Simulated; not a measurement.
**Tc(0001) + 1 layer Al(111) / 5.0 Å vacuum / Tc(0001) under bias**

Aim: the current through Tc(0001) + 1 layer Al(111) / 5.0 Å vacuum / Tc(0001) against voltage, with the density solved under bias.

Calculated with an electronic-structure code; plane-wave DFT, PBE, PAW files; density and current solved under bias between two reservoirs (Landauer), atoms on ideal sites; PAW set dft+soft_1.

### 1. Starting point

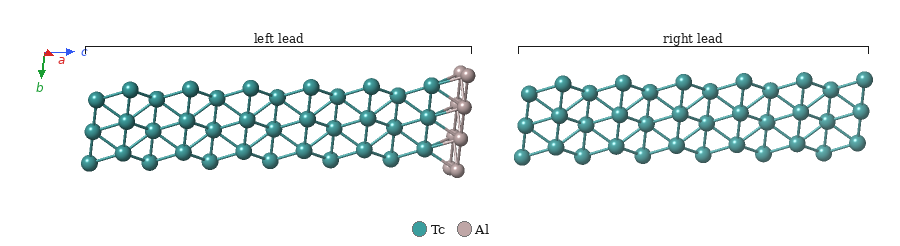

The starting structure, seen from the side, with the c axis across the page (technetium teal, aluminium light grey). 1×3×1 cells are drawn. Some periodic images of atoms are drawn too.

The cell holds 25 atoms: 24 Tc and 1 Al. Its edges and angles: a = 2.740 Å, b = 2.740 Å, c = 69.753 Å, α = 90.0°, β = 90.0°, γ = 120.0°. It derives from Tc and Al. Regions: left lead, 13 atoms (12 Tc and 1 Al); right lead, 12 atoms (12 Tc). Vacuum lies along c.

### 2. Under bias

The density is solved on a 8×8 mesh with one point along the slab's normal, since vacuum closes the cell; the transmission takes a finer 24×24 mesh, because tunnelling weighs small parts of the zone. The current is taken at 300 K, and the energy step of 0.036 eV resolves that Fermi function; the density is filled with the wider smearing of 0.1 eV, which the coarser mesh needs. The outer part of each lead acts as a reservoir. Both signs of the bias are run because the two electrodes differ.

Input file input.yaml:

```yaml
crystal:
  lattice:
    - [2.74, 0.0, 0.0]
    - [-1.37, 2.3729096064, 0.0]
    - [0.0, 0.0, 69.7527346698]
  atoms:
    - { symbol: Tc, position: [0.3333333333, 0.6666666667, 0.1003544884] }
    - { symbol: Tc, position: [0.6666666667, 0.3333333333, 0.1318801341] }
    - { symbol: Tc, position: [0.3333333333, 0.6666666667, 0.1634057798] }
    - { symbol: Tc, position: [0.6666666667, 0.3333333333, 0.1949314255] }
    - { symbol: Tc, position: [0.3333333333, 0.6666666667, 0.2264570712] }
    - { symbol: Tc, position: [0.6666666667, 0.3333333333, 0.2579827169] }
    - { symbol: Tc, position: [0.3333333333, 0.6666666667, 0.2895083626] }
    - { symbol: Tc, position: [0.6666666667, 0.3333333333, 0.3210340083] }
    - { symbol: Tc, position: [0.3333333333, 0.6666666667, 0.352559654] }
    - { symbol: Tc, position: [0.6666666667, 0.3333333333, 0.3840852997] }
    - { symbol: Tc, position: [0.3333333333, 0.6666666667, 0.4156109454] }
    - { symbol: Tc, position: [0.6666666667, 0.3333333333, 0.4471365911] }
    - { symbol: Al, position: [0.0, 0.0, 0.4811816315] }
    - { symbol: Tc, position: [0.3333333333, 0.6666666667, 0.5528634089] }
    - { symbol: Tc, position: [0.6666666667, 0.3333333333, 0.5843890546] }
    - { symbol: Tc, position: [0.3333333333, 0.6666666667, 0.6159147003] }
    - { symbol: Tc, position: [0.6666666667, 0.3333333333, 0.647440346] }
    - { symbol: Tc, position: [0.3333333333, 0.6666666667, 0.6789659917] }
    - { symbol: Tc, position: [0.6666666667, 0.3333333333, 0.7104916374] }
    - { symbol: Tc, position: [0.3333333333, 0.6666666667, 0.7420172831] }
    - { symbol: Tc, position: [0.6666666667, 0.3333333333, 0.7735429288] }
    - { symbol: Tc, position: [0.3333333333, 0.6666666667, 0.8050685745] }
    - { symbol: Tc, position: [0.6666666667, 0.3333333333, 0.8365942202] }
    - { symbol: Tc, position: [0.3333333333, 0.6666666667, 0.8681198659] }
    - { symbol: Tc, position: [0.6666666667, 0.3333333333, 0.8996455116] }
kpoints:
  mp_grid: { grid: [8, 8, 1] }
hamiltonian:
  xc: pbe
  pseudopotentials: { kind: paw, paw: { Al: "soft_1/Al.paw" } }
scf:
  occupations: { method: fermi_dirac, width: 0.1 }
  max_iter: 80
output:
  current_voltage:
    leads: [[5, 7], [18, 20]]
    bias: [0.5, -0.5, 1.0, -1.0]
    kmesh: [24, 24]
    de: 0.036
    electrode_ends: [12, 13]
  write_potential: true
  write_density: true
  volumetric_format: npy
  elf: true
```

Launch:

```sh
$ dft run input.yaml --threads 4 --pin off --max-ram 15360MiB --backend cpu --events-out ev --progress --plain --runs-dir out
```

Numbers of over 12 decimals in the logs are rounded to 6 here.

What it wrote:

```text
Engine: dft, aarch64-unknown-linux-gnu
Pseudopotentials: kind: paw
Pseudopotential: Tc, paw, valence charge 15, recommended cutoff 500 eV (normal), Tc.paw
Pseudopotential: Al, paw, valence charge 3, recommended cutoff 420 eV (normal), soft_1/Al.paw
Functional definition: PBE
  parameter kappa = 0.804
  parameter beta = 0.066725
  exchange = pbe_x(kappa = kappa, mu = beta*pi^2/3)
  correlation = pbe_c(beta = beta)
Crystal: 25 atoms, lattice volume = 453.516 Å³
Basis set: ecut = 500 eV, 11187 PW (Γ)
Bands: 218, of which v1, the nominal top of the filled ones, is band 182 counted from 1 (181 counted from 0)
Symmetry: 6 space group operations
Space group: P3m1 (ITA 156), of the structure as read, at distance tolerance 7.7e-5 Å
k-points: 10 of 64 (time reversal used)
Non-local potential: Tc, projectors of the file, l = 0: 3, l = 1: 3, l = 2: 2, l = 3: 2
Non-local potential: Al, projectors of the file, l = 0: 2, l = 1: 2, l = 2: 1
PAW form: soft (Blöchl's): semilocal exchange-correlation on the pseudo side does not see the compensation charge
PAW one-centre angular grid: Tc, 590 points (default); XC on 64 Gauss nodes
PAW one-centre angular grid: Al, 110 points (default); XC on 64 Gauss nodes
Initial wavefunctions: pseudopotential atomic-orbital guess
Functional: x = pbe(κ = 0.804, μ = 0.219515), c = pbe(β = 0.066725)
SCF iter   1: F=—  HF=-130097.239041 eV  |F-HF|=—  |Δ(HF+E_count)|=         —  Δρ=5.59e-2  dr2=3.93e2  ethr=3.10e-3  ⟨swp⟩=7.4  Hψ=8650  notcnv=0  defer=1
preconditioner: auto → LDOS  [metal: Δε(μ)=0.031 eV  Ē_g=4.641 eV  σ=0.100 eV  W_gap=0.08  n_scr=58 (ndim 8)  ℏωp=22.8 eV  f_vac=0.175  D(μ)=20.14/eV (n_scr^D=200)  β→1.0]
SCF iter   2: F=—  HF=-130089.522063 eV  |F-HF|=—  |Δ(HF+E_count)|=    7.72e0  Δρ=3.17e-2  dr2=7.13e1  ethr=3.10e-3  ⟨swp⟩=3.5  Hψ=5057  notcnv=0  defer=32
SCF iter   3: F=—  HF=-130087.843443 eV  |F-HF|=—  |Δ(HF+E_count)|=    1.68e0  Δρ=8.08e-3  dr2=6.16e0  ethr=3.10e-3  ⟨swp⟩=3.2  Hψ=3613  notcnv=0  defer=10
SCF iter   4: F=—  HF=-130087.749900 eV  |F-HF|=—  |Δ(HF+E_count)|=   9.35e-2  Δρ=2.33e-3  dr2=2.61e-1  ethr=1.70e-3  ⟨swp⟩=2.2  Hψ=2695  notcnv=0  defer=10
SCF iter   5: F=—  HF=-130087.725263 eV  |F-HF|=—  |Δ(HF+E_count)|=   2.46e-2  Δρ=7.54e-4  dr2=3.33e-2  ethr=7.20e-5  ⟨swp⟩=2.1  Hψ=3213  notcnv=0  defer=10
SCF iter   6: F=—  HF=-130087.724786 eV  |F-HF|=—  |Δ(HF+E_count)|=   4.77e-4  Δρ=1.82e-4  dr2=1.68e-3  ethr=9.19e-6  ⟨swp⟩=2.0  Hψ=2721  notcnv=0  defer=10
SCF iter   7: F=—  HF=-130087.724829 eV  |F-HF|=—  |Δ(HF+E_count)|=   4.26e-5  Δρ=5.76e-5  dr2=5.38e-5  ethr=4.61e-7  ⟨swp⟩=2.0  Hψ=3205  notcnv=0  defer=10
SCF iter   8: F=—  HF=-130087.726691 eV  |F-HF|=—  |Δ(HF+E_count)|=   1.86e-3  Δρ=1.75e-5  dr2=9.11e-6  ethr=1.48e-8  ⟨swp⟩=2.8  Hψ=4111  notcnv=0  defer=10
SCF iter   9: F=—  HF=-130087.726691 eV  |F-HF|=—  |Δ(HF+E_count)|=   4.99e-8  Δρ=6.54e-6  dr2=1.49e-6  ethr=2.51e-9  ⟨swp⟩=1.9  Hψ=2582  notcnv=0  defer=10
SCF iter  10: F=-130087.726691 eV  HF=-130087.726691 eV  |F-HF|=4.15e-8  |Δ(HF+E_count)|=   1.33e-8  Δρ=2.18e-6  dr2=5.42e-8  ethr=2.75e-11  ⟨swp⟩=7.0  Hψ=8884  notcnv=0
SCF 1 converged in 10 iterations: F = -130087.726691 eV  dr2 = 5.42e-8
  greatest PAW one-centre occupation: 0.990 electrons in one spin orbital (limit 2), on the Tc atom at site 16 (counted from 0), in its partial waves of l = 0
bias +0 V, iteration  1: dr2 2.69e-1 eV, mean Fermi level 16.3404 eV
bias +0 V, iteration  2: dr2 3.59e-3 eV, mean Fermi level 16.3420 eV
bias +0 V, iteration  3: dr2 1.76e-4 eV, mean Fermi level 16.3423 eV
bias +0 V, iteration  4: dr2 1.05e-5 eV, mean Fermi level 16.3422 eV
bias +0 V, iteration  5: dr2 5.33e-7 eV, mean Fermi level 16.3423 eV
bias +0 V, iteration  6: dr2 2.78e-8 eV, mean Fermi level 16.3423 eV
bias +0.5 V, iteration  1: dr2 1.02e3 eV, mean Fermi level 16.3418 eV
bias +0.5 V, iteration  2: dr2 2.21e1 eV, mean Fermi level 16.3287 eV
bias +0.5 V, iteration  3: dr2 9.55e-1 eV, mean Fermi level 16.3327 eV
bias +0.5 V, iteration  4: dr2 1.55e-2 eV, mean Fermi level 16.3336 eV
bias +0.5 V, iteration  5: dr2 9.38e-4 eV, mean Fermi level 16.3337 eV
bias +0.5 V, iteration  6: dr2 1.35e-4 eV, mean Fermi level 16.3337 eV
bias +0.5 V, iteration  7: dr2 3.73e-5 eV, mean Fermi level 16.3336 eV
bias +0.5 V, iteration  8: dr2 2.95e-6 eV, mean Fermi level 16.3336 eV
bias +0.5 V, iteration  9: dr2 4.02e-7 eV, mean Fermi level 16.3336 eV
bias +0.5 V, iteration 10: dr2 1.93e-8 eV, mean Fermi level 16.3336 eV
bias -0.5 V, iteration  1: dr2 9.97e-1 eV, mean Fermi level 16.3519 eV
bias -0.5 V, iteration  2: dr2 7.05e-3 eV, mean Fermi level 16.3519 eV
bias -0.5 V, iteration  3: dr2 2.18e-3 eV, mean Fermi level 16.3522 eV
bias -0.5 V, iteration  4: dr2 4.93e-5 eV, mean Fermi level 16.3521 eV
bias -0.5 V, iteration  5: dr2 3.19e-6 eV, mean Fermi level 16.3521 eV
bias -0.5 V, iteration  6: dr2 3.59e-6 eV, mean Fermi level 16.3521 eV
bias -0.5 V, iteration  7: dr2 7.41e-8 eV, mean Fermi level 16.3521 eV
bias +1 V, iteration  1: dr2 4.40e0 eV, mean Fermi level 16.3300 eV
bias +1 V, iteration  2: dr2 2.73e-1 eV, mean Fermi level 16.3366 eV
bias +1 V, iteration  3: dr2 5.74e-2 eV, mean Fermi level 16.3362 eV
bias +1 V, iteration  4: dr2 3.95e-3 eV, mean Fermi level 16.3371 eV
bias +1 V, iteration  5: dr2 1.66e-3 eV, mean Fermi level 16.3367 eV
bias +1 V, iteration  6: dr2 2.21e-4 eV, mean Fermi level 16.3368 eV
bias +1 V, iteration  7: dr2 6.69e-6 eV, mean Fermi level 16.3368 eV
bias +1 V, iteration  8: dr2 7.98e-7 eV, mean Fermi level 16.3368 eV
bias +1 V, iteration  9: dr2 5.68e-8 eV, mean Fermi level 16.3368 eV
bias -1 V, iteration  1: dr2 5.90e0 eV, mean Fermi level 16.3595 eV
bias -1 V, iteration  2: dr2 3.31e-2 eV, mean Fermi level 16.3607 eV
bias -1 V, iteration  3: dr2 4.57e-2 eV, mean Fermi level 16.3621 eV
bias -1 V, iteration  4: dr2 3.79e-3 eV, mean Fermi level 16.3624 eV
bias -1 V, iteration  5: dr2 8.84e-5 eV, mean Fermi level 16.3626 eV
bias -1 V, iteration  6: dr2 9.27e-6 eV, mean Fermi level 16.3627 eV
bias -1 V, iteration  7: dr2 1.75e-7 eV, mean Fermi level 16.3627 eV
bias -1 V, iteration  8: dr2 4.72e-8 eV, mean Fermi level 16.3627 eV
transmission: 298 of 2867 steps passed
transmission: 580 of 2867 steps passed
[...]
transmission: 2867 of 2867 steps passed
WARN: The output density's exchange-correlation potential varies sharply where the density is thin. Do not read a vacuum level from v_tot or v_xc, or from such a field of the output density. On a cell that repeats whose density bears no net charge and no dipole along the vacuum's axis use v_es (v_loc + v_h of the components); under efield.dipole_correction with no amplitude use v_es + v_field, which holds any externa [...]
SCF converged after 10 iterations
Free energy (F): -130087.726691 eV
Harris-Foulkes:  -130087.726691 eV  (|F-HF|=4.15e-8)
Internal energy: -130086.906493 eV  (E = F + TS)
E sigma→0 (E₀):  -130087.316592 eV
Entropy (-TS):   -0.820197 eV (-32.808 meV/atom)
Fermi energy:    16.335111 eV
--- Per-component energies (eV) ---
  E_band       = -3301.032880
  E_kinetic    = 14987.017233
  E_local      = -494656.832365  (includes V_loc(G=0)·N_el)
  E_nonlocal   = 6875.835848
  E_hartree    = 239743.908009
  E_xc         = -5782.385060
  E_vxc        = -7103.802439  (∫ρ·V_xc dr)
  E_paw        = -79147.797751  (= ΣΔE_a)
  E_vpaw       = -2891.095429  (= ΣTr[D̂ρ^β])
  E_aug_tail   = -0.000713  (compensation charges beyond the density's cutoff)
  E_ewald      = 187893.348306
  E_smearing   = -0.820197  (= −TS)
  E_closure    = 0.000000  (closes the sum)
  Σ components = -130087.726691   (vs F -130087.726691, Δ=0.00e0)
--- Band table (eV; the first three rows and the last of 10) ---
  k-point 0: bands = [... 178 lower, 15.3326, 15.3347, 15.3347, 15.3683, 15.4401, 15.4401, 15.4419, 15.4419, ... 32 higher]
  k-point 1: bands = [... 178 lower, 15.4609, 15.4846, 15.5100, 15.5229, 15.6090, 15.6097, 15.6197, 15.7001, ... 32 higher]
  k-point 2: bands = [... 178 lower, 15.8004, 15.8899, 15.8942, 16.1174, 16.1283, 16.1327, 16.3664, 16.3703, ... 32 higher]
  k-point 9: bands = [... 178 lower, 16.2083, 16.2944, 16.3036, 16.4681, 16.4696, 16.5392, 16.7675, 16.7943, ... 32 higher]
--- Current–voltage curve ---
  leads      : [5, 7] from 7.00 to 31.19 and [18, 20] from 38.56 to 62.75 Å, reservoirs outside 22.39 and 47.36
  electrodes : end at 33.56 and 38.56 Å
  density    : 370 bands, filled at a thermal energy of 1.000e-1 eV; current at 300 K
  bias (V)   current (A)   every other point   every other energy   edges, levels   drop (V)   electrons moved   misfit (meV)   iterations
        +0      0.0000e0            0.0000e0             0.0000e0        0.0000e0     +0.000            0.00e0           52.4   6
      +0.5     1.2917e-6           1.2675e-6            1.3020e-6       1.4419e-6     +0.478           4.98e-3           41.8   10
      -0.5    -1.3818e-6          -1.0940e-6           -1.3831e-6       2.8600e-8     -0.483          -7.55e-3           59.3   7
        +1     3.6604e-6           3.8457e-6            3.6604e-6       9.3571e-8     +0.939           1.08e-2           80.1   9
        -1    -3.8957e-6          -3.7238e-6           -3.8962e-6       1.4218e-8     -0.951          -1.41e-2           64.8   8
  At 0 V the conductance is 2.2559e-6 S, 3.4696e13 S/m².
```

Wall time 33 min (4 threads of Arm Neoverse V1, shared host); peak memory 5.4 GiB.

In the SCF lines HF is the Harris–Foulkes energy and dr2 the Hartree energy of the density residual, in eV; the loop may stop once dr2 is under the threshold and the program's other checks hold. Hψ counts applications of the Hamiltonian.

Numbers from this step:

```
free energy                               : -130087.7267 eV
energy at zero smearing                   : -130087.3166 eV
Fermi energy                              : 16.34 eV
conductance at 0 V                        : 3.47e13 S/m²
conductance at 0 V per cell               : 0.02912 G₀
current at 0.5 V                          : 1.29e-6 A
voltage drop at 0.5 V                     : 0.4784 V
current at -0.5 V                         : -1.38e-6 A
voltage drop at -0.5 V                    : -0.4832 V
current at 1 V                            : 3.66e-6 A
voltage drop at 1 V                       : 0.9385 V
current at -1 V                           : -3.90e-6 A
voltage drop at -1 V                      : -0.9512 V
cell area                                 : 6.502 Å²
I/V at the lowest positive bias, per cell : 0.03334 G₀
```

Cell area 6.502 Å². The current through one cell, I by bias:

```csv
bias (V),"current through one cell, I (μA)"
-1.000,-3.90
-0.500,-1.38
0.000,0
0.500,1.29
1.000,3.66
```

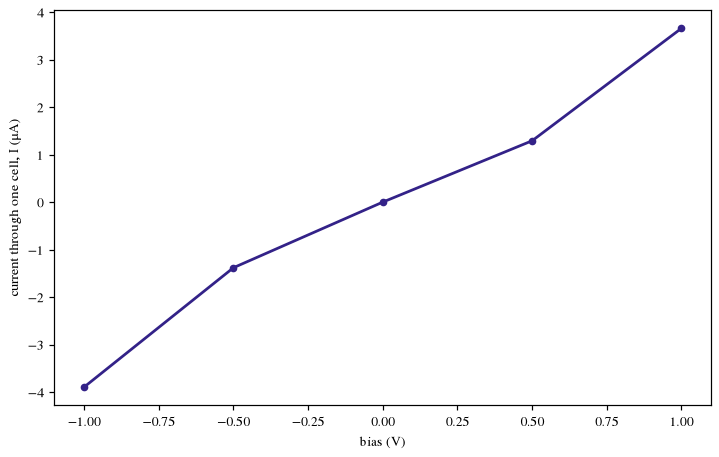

Current through one cell, I, plotted against bias.

Curves for up to five of the biases; the window between the two Fermi levels is ±V/2. Transmission per spin, zone mean against energy, zero at the mean Fermi level; read off at these points:

```
energy (eV)     0 V   0.5 V  -0.5 V     1 V    -1 V
      -0.60       -       -       -  0.0321  0.0299
      -0.40       -  0.0389  0.0229  0.0794  0.0217
      -0.32       -  0.0445  0.0486   0.103  0.0296
      -0.20  0.0224  0.0599  0.0278  0.0455  0.0503
      -0.14  0.0349  0.0388  0.0343  0.0446  0.0790
       0.00  0.0350  0.0182  0.0376  0.0422  0.0574
       0.07  0.0365  0.0285  0.0306  0.0371  0.0744
       0.14  0.0371  0.0609  0.0411  0.0332  0.0693
       0.20  0.0342  0.0240  0.0399  0.0321  0.0556
       0.25  0.0421  0.0232  0.0515  0.0210  0.0443
       0.29       -  0.0258  0.0637  0.0283  0.0534
       0.40       -  0.0373  0.0634  0.0390  0.0381
       0.43       -  0.0335  0.0664  0.0433  0.0485
       0.60       -       -       -  0.0485  0.0351
       0.68       -       -       -  0.0625  0.0300
```

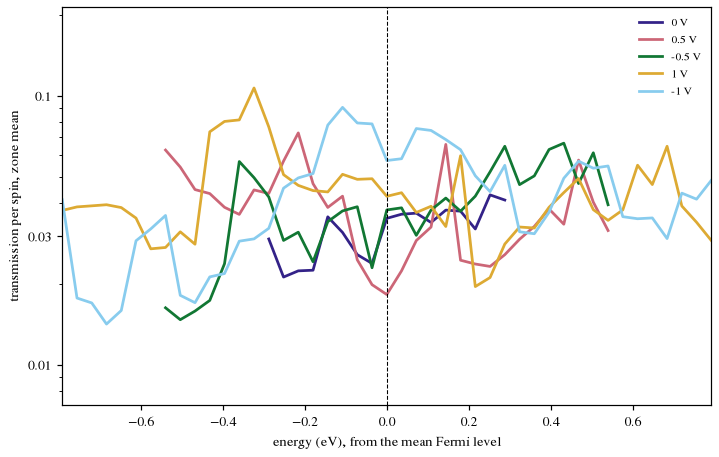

Transmission per spin, zone mean, plotted against energy.

Open channels of the leads at 0 V, zone mean against energy, zero at the Fermi level:

```csv
energy (eV),channels left,channels right
-0.288,1.53,1.58
-0.252,1.53,1.52
-0.216,1.50,1.51
-0.180,1.51,1.47
-0.144,1.50,1.52
-0.108,1.50,1.52
-0.072,1.46,1.46
-0.036,1.45,1.47
0.000,1.42,1.42
0.036,1.44,1.46
0.072,1.46,1.45
0.108,1.42,1.50
0.144,1.53,1.53
0.180,1.49,1.47
0.216,1.39,1.39
0.252,1.45,1.47
0.288,1.45,1.46
```

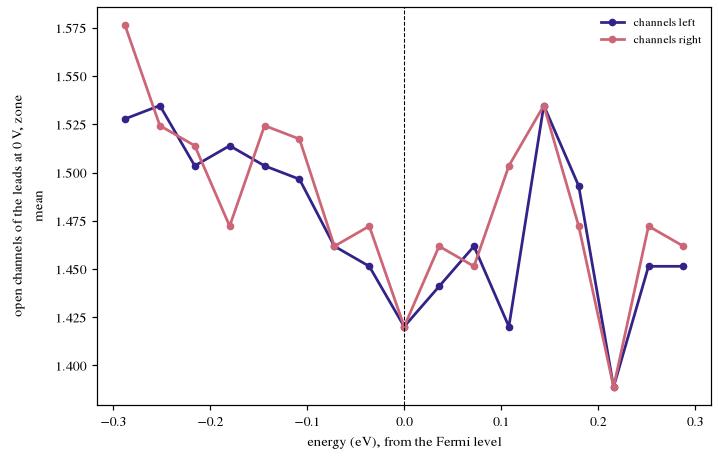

Open channels of the leads at 0 V, zone mean against energy.

[end of part 1 of 2]

[Logs are printed without paths, hosts, clocks, repeated set-up lines and the standing remarks that a program may print on its own settings, such as how far it seeks lower states.]

[Hosts, paths, dates, database ids (printed as entryN), source tags and the programs' standing remarks are cut or masked in the printed files.]
